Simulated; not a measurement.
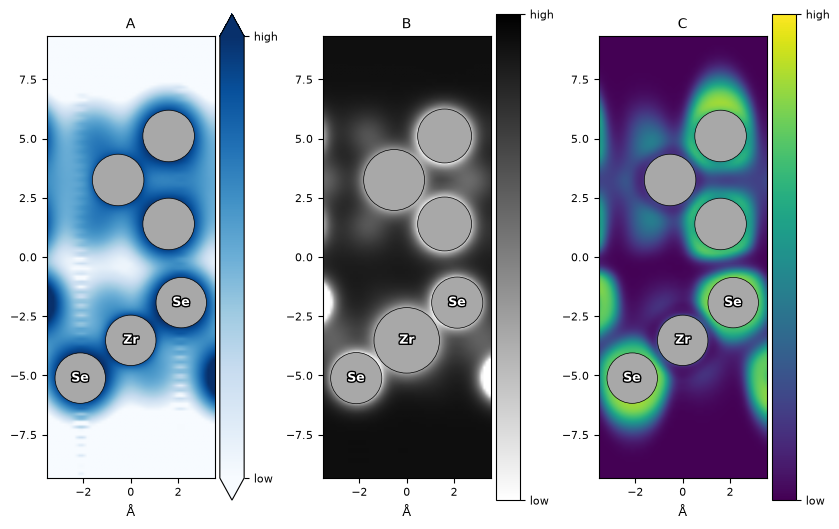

ZrNbTe₂Se₂ (slab): 3 fields on the (110) plane of the calculation cell, a cut from vacuum to vacuum, with unlabelled colour scales. Grey discs cover the atomic cores.

A point of a scan over the structure, not its minimum; not relaxed (largest force 0.6 eV/Å); computed without spin polarisation; PAW files of the earlier set (soft_1).

Method: DFT PBE+D3(BJ), scalar-relativistic, plane waves, PAW.

Which field does each panel show? The fields are: electron localisation function, electrostatic potential energy of an electron and valence pseudo-density.

Panel A: valence pseudo-density. Panel B: electrostatic potential energy of an electron (low next to the atoms, rising into the space between them). Panel C: electron localisation function. From the grid: Zr–Se (2.66 Å): the density is about 0.4 e/Å³ at the midpoint; the ELF is about 0.40 at the midpoint.

The PBE+D3(BJ) single point behind this (6 atoms in its input) took 41 s of wall time on 2 threads of Intel Xeon Platinum 8488C (Sapphire Rapids), with a peak memory of 0.89 GiB. The host was shared with other jobs. The program was a development build.
